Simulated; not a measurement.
# Al4AsN3: single-point calculation

- system: Al4AsN3 (P-43m, 8 atoms in the cell)
- method: DFT, PBE, plane waves, PAW, no spin polarisation

The structure was built on a prototype by a generator; it need not be a known phase. The geometry comes from this level: PBE. It belongs to a series of runs on one base structure; here: volume -6%.

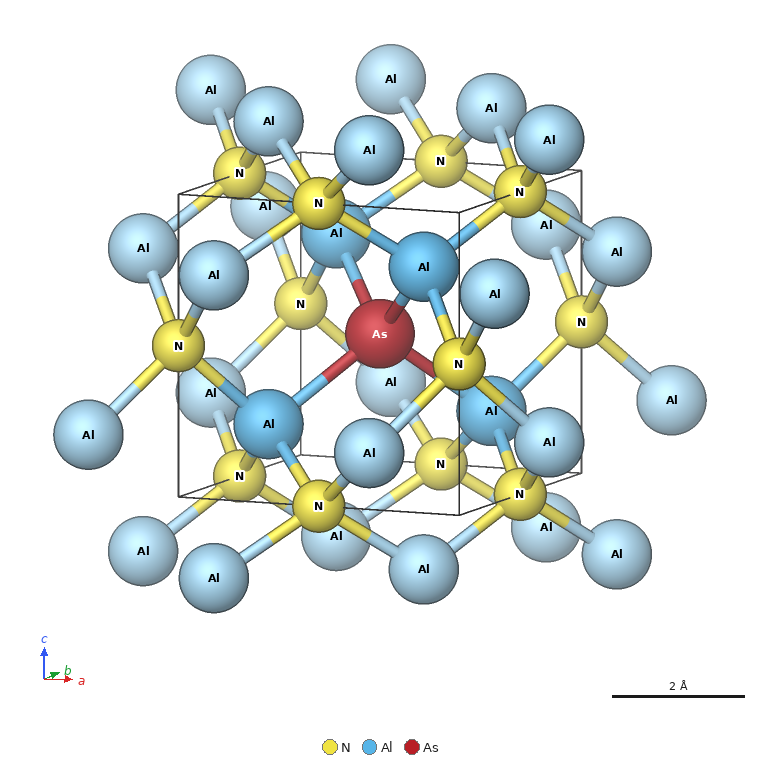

The structure (ball-and-stick view of the cell of the calculation, seen slightly off an axis; neighbours outside the cell are drawn fainter). An atom can appear more than once, as a periodic image. Near neighbours in the periodic cell (some may lie outside the picture): N has 4 Al at 1.95 Å; Al has 1 As at 2.22 Å and 3 N at 1.95 Å; As has 4 Al at 2.22 Å.

### Input
```yaml
crystal:
  lattice:
    - [4.641065491, 0.0, 0.0]
    - [0.0, 4.641065491, 0.0]
    - [0.0, 0.0, 4.641065491]
  atoms:
    - { symbol: "N", position: [0.5, 0.0, 0.0] }
    - { symbol: Al, position: [0.2233748464, 0.7766251536, 0.7766251536] }
    - { symbol: "N", position: [0.0, 0.5, 0.0] }
    - { symbol: Al, position: [0.7766251536, 0.2233748464, 0.7766251536] }
    - { symbol: "N", position: [0.0, 0.0, 0.5] }
    - { symbol: Al, position: [0.7766251536, 0.7766251536, 0.2233748464] }
    - { symbol: As, position: [0.5, 0.5, 0.5] }
    - { symbol: Al, position: [0.2233748464, 0.2233748464, 0.2233748464] }
kpoints:
  mp_grid: { grid: [4, 4, 4] }
hamiltonian:
  xc: pbe
scf:
  occupations: { method: fermi_dirac, width: 0.02 }
  n_extra_bands: 6
output:
  forces: true
  stress: true
  eigenvalues: true
```

Run on 2 threads of Arm Neoverse V2, 24 GiB of memory available, shared host.

Launched with:
```bash
dft run input.yaml --threads 2 --pin off --max-ram 3686MiB --backend cpu --events-out ev --progress --plain --runs-dir out
```

### What the program printed
```
scf.n_extra_bands = 6 over 21 filled bands (N_el = 42.0): the run solves 27 bands
Engine: dft, aarch64-unknown-linux-gnu
Pseudopotentials: kind: paw
Pseudopotential: N, paw, valence charge 5, recommended cutoff 420 eV (normal), N.paw
Pseudopotential: Al, paw, valence charge 3, recommended cutoff 420 eV (normal), Al.paw
Pseudopotential: As, paw, valence charge 15, recommended cutoff 420 eV (normal), As.paw
Functional definition: PBE
  parameter kappa = 0.804
  parameter beta = 0.06672455060314922
  exchange = pbe_x(kappa = kappa, mu = beta*pi^2/3)
  correlation = pbe_c(beta = beta)
Crystal: 8 atoms, lattice volume = 99.966 Å³
Basis set: ecut = 420 eV, 1935 PW (Γ), exchange–correlation on 64×64×64 points (8 copies of the dense FFT grid, shifted against one another)
Bands: 27, of which v1, the nominal top of the filled ones, is band 21 counted from 1 (20 counted from 0)
Symmetry: 24 space group operations
Space group: P-43m (ITA 215), of the structure as read, at distance tolerance 4.6e-5 Å
k-points: 10 of 64 (time reversal used)
Non-local potential: N, projectors of the file, l = 0: 2, l = 1: 2, l = 2: 1
Non-local potential: Al, projectors of the file, l = 0: 2, l = 1: 2, l = 2: 1
Non-local potential: As, projectors of the file, l = 0: 2, l = 1: 2, l = 2: 3, l = 3: 1
PAW form: soft (Blöchl's): semilocal exchange-correlation on the pseudo side does not see the compensation charge
PAW one-centre angular grid: N, 110 points (default); XC on 64 Gauss nodes
PAW one-centre angular grid: Al, 110 points (default); XC on 64 Gauss nodes
PAW one-centre angular grid: As, 590 points (default); XC on 64 Gauss nodes
Initial density: superposition of atomic densities (neutral atoms: chi_scale 0, normalization atom), corrected by the library's trained network
Initial wavefunctions: pseudopotential atomic-orbital guess
Functional: x = pbe(κ = 0.804, μ = 0.2195149727645171), c = pbe(β = 0.06672455060314922)
SCF iter   1: F=—  HF=-8164.155392 eV  |F-HF|=—  |Δ(HF+E_count)|=         —  Δρ=6.20e-3  dr2=4.86e-2  ethr=1.77e-3  ⟨swp⟩=6.9  Hψ=1382  notcnv=0
preconditioner: auto → Resta (q_TF=auto, 2.361 Å⁻¹)  ε∞=4.7  [insulator: Δε(μ)=0.492 eV  Ē_g=10.921 eV  σ=0.020 eV  W_gap=0.67  n_scr=26 (ndim 8)  ℏωp=21.0 eV  f_vac=0.000  D(μ)=1.04/eV (n_scr^D=6)  ε∞_Penn≈4.7]
SCF iter   2: F=—  HF=-8164.141823 eV  |F-HF|=—  |Δ(HF+E_count)|=   1.36e-2  Δρ=3.49e-3  dr2=1.68e-2  ethr=1.16e-4  ⟨swp⟩=2.1  Hψ=385  notcnv=0  defer=16
SCF iter   3: F=—  HF=-8164.135794 eV  |F-HF|=—  |Δ(HF+E_count)|=   6.03e-3  Δρ=7.31e-4  dr2=9.56e-4  ethr=4.01e-5  ⟨swp⟩=2.1  Hψ=509  notcnv=0  defer=16
SCF iter   4: F=—  HF=-8164.134577 eV  |F-HF|=—  |Δ(HF+E_count)|=   1.22e-3  Δρ=3.70e-4  dr2=1.22e-4  ethr=2.28e-6  ⟨swp⟩=2.0  Hψ=507  notcnv=0  defer=16
SCF iter   5: F=—  HF=-8164.134565 eV  |F-HF|=—  |Δ(HF+E_count)|=   1.18e-5  Δρ=1.21e-4  dr2=1.26e-5  ethr=2.91e-7  ⟨swp⟩=2.3  Hψ=444  notcnv=0  defer=16
SCF iter   6: F=—  HF=-8164.134807 eV  |F-HF|=—  |Δ(HF+E_count)|=   2.42e-4  Δρ=6.31e-5  dr2=3.43e-6  ethr=2.99e-8  ⟨swp⟩=2.0  Hψ=469  notcnv=0  defer=16
SCF iter   7: F=—  HF=-8164.134805 eV  |F-HF|=—  |Δ(HF+E_count)|=   1.75e-6  Δρ=1.98e-5  dr2=2.57e-7  ethr=8.17e-9  ⟨swp⟩=2.0  Hψ=465  notcnv=0  defer=16
SCF iter   8: F=-8164.134805 eV  HF=-8164.134805 eV  |F-HF|=1.62e-9  |Δ(HF+E_count)|=   1.82e-8  Δρ=1.94e-6  dr2=3.85e-9  ethr=2.38e-10  ⟨swp⟩=9.5  Hψ=1151  notcnv=0
SCF 1 converged in 8 iterations: F = -8164.134805 eV  dr2 = 3.85e-9
  greatest PAW one-centre occupation: 0.999 electrons in one spin orbital (limit 2), on the As atom at site 6 (counted from 0), in its partial waves of l = 2
```

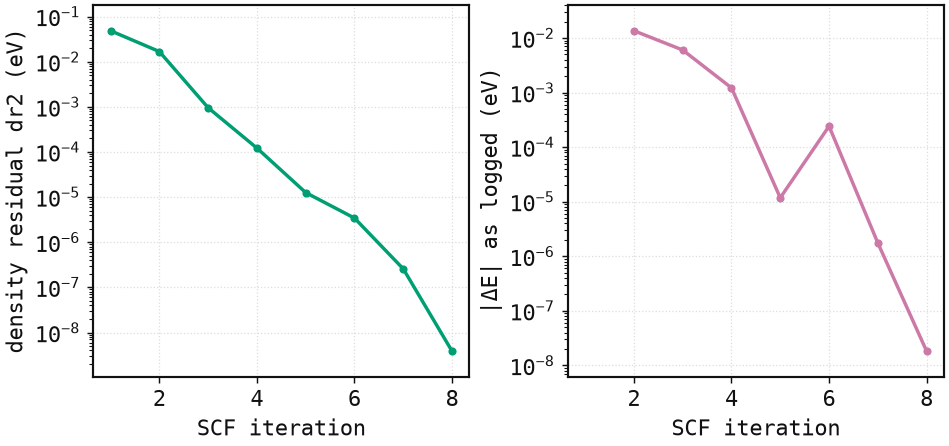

Convergence of the self-consistent field: density residual dr2 and size of the energy change against the SCF iteration. The residual falls at every step.

```
SCF converged after 8 iterations
Free energy (F): -8164.134805 eV
Harris-Foulkes:  -8164.134805 eV  (|F-HF|=1.62e-9)
Internal energy: -8164.133605 eV  (E = F + TS)
E sigma→0 (E₀):  -8164.134205 eV
Entropy (-TS):   -0.001200 eV (-0.150 meV/atom)
Fermi energy:    8.369590 eV
--- Per-component energies (eV) ---
  E_band       = -171.743661
  E_kinetic    = 605.882549
  E_local      = -2721.371338  (includes V_loc(G=0)·N_el)
  E_nonlocal   = -494.312652
  E_hartree    = 1355.782592
  E_xc         = -426.290136
  E_vxc        = -434.523447  (∫ρ·V_xc dr)
  E_paw        = -4086.509042  (= ΣΔE_a)
  E_vpaw       = 161.016093  (= ΣTr[D̂ρ^β])
  E_aug_tail   = 0.000297  (compensation charges beyond the density's cutoff)
  E_ewald      = -2397.315874
  E_smearing   = -0.001200  (= −TS)
  E_closure    = -0.000000  (closes the sum)
  Σ components = -8164.134805   (vs F -8164.134805, Δ=0.00e0)
--- Forces (eV/Å), atoms counted from 1 ---
  atom   1  N      0.00000000     0.00000000    -0.00000000
  atom   2  Al    -0.02637818     0.02637818     0.02637818
  atom   3  N      0.00000000    -0.00000000     0.00000000
  atom   4  Al     0.02637818    -0.02637818     0.02637818
  atom   5  N      0.00000000    -0.00000000    -0.00000000
  atom   6  Al     0.02637818     0.02637818    -0.02637818
  atom   7  As     0.00000000     0.00000000    -0.00000000
  atom   8  Al    -0.02637818    -0.02637818    -0.02637818
  max |Σ_I F_I| component: 1.25e-16 eV/Å
--- Stress (GPa, compression-positive) ---
        9.923660       0.000000       0.000000
       -0.000000       9.923660      -0.000000
       -0.000000      -0.000000       9.923660
  P = ⅓ Tr σ = 9.9237 GPa (99.237 kbar)
--- Band table (eV; the first three rows and the last of 10) ---
  k-point 0: bands = ["-24.9856", "-24.9856", "-24.9856", "-24.9620", "-24.9620", "-7.2665", "-5.3685", "-5.3685", "-1.8067", "2.1959", "2.1959", "2.1959", "5.1736", "5.1736", "5.1736", "5.3906", "5.3906", "5.3906", "7.2657", "8.2114", "8.2114", "8.2114", "10.5595", "10.5595", "12.9889", "13.7179", "13.7179"]
  k-point 1: bands = ["-24.9857", "-24.9857", "-24.9856", "-24.9620", "-24.9619", "-7.0386", "-5.6401", "-5.3540", "-2.0060", "2.4724", "2.4724", "2.6938", "4.5837", "4.7236", "4.7236", "5.0331", "5.4537", "5.4537", "6.9389", "7.8299", "7.8299", "8.5823", "11.5882", "11.6469", "13.8881", "14.4893", "14.7767"]
  k-point 2: bands = ["-24.9857", "-24.9857", "-24.9856", "-24.9620", "-24.9618", "-6.6178", "-6.1151", "-5.3391", "-2.1484", "2.9383", "2.9383", "2.9796", "4.0329", "4.0329", "4.7373", "5.0501", "5.3968", "5.6287", "5.6287", "7.4571", "7.4571", "9.8133", "12.9087", "13.3270", "14.0834", "15.1714", "15.6491"]
  k-point 9: bands = ["-24.9858", "-24.9858", "-24.9858", "-24.9617", "-24.9617", "-5.8788", "-5.8788", "-5.8788", "-2.0490", "0.2811", "1.9117", "1.9117", "1.9117", "5.4429", "5.4429", "6.4710", "6.4710", "6.4710", "8.3557", "8.3557", "8.3557", "12.1236", "12.1236", "12.1236", "12.8850", "15.4350", "15.4350"]
```

### Results in brief

| quantity | value |
| --- | --- |
| outcome | converged |
| space group (tolerance 0.01 Å) | P-43m (215) |
| electrons treated | 42 |
| free energy | −8164.1348 eV |
| Fermi energy | 8.370 eV |
| band gap | none (metallic) |
| pressure | 9.92 GPa |
| largest force (length of the vector) | 0.046 eV/Å |
| wall time | 1.4 s (CPU time 2.6 s) |
| peak memory | 0.3 GiB |

The cell is under a pressure of 9.9 GPa at this level, so it is not at its equilibrium volume.
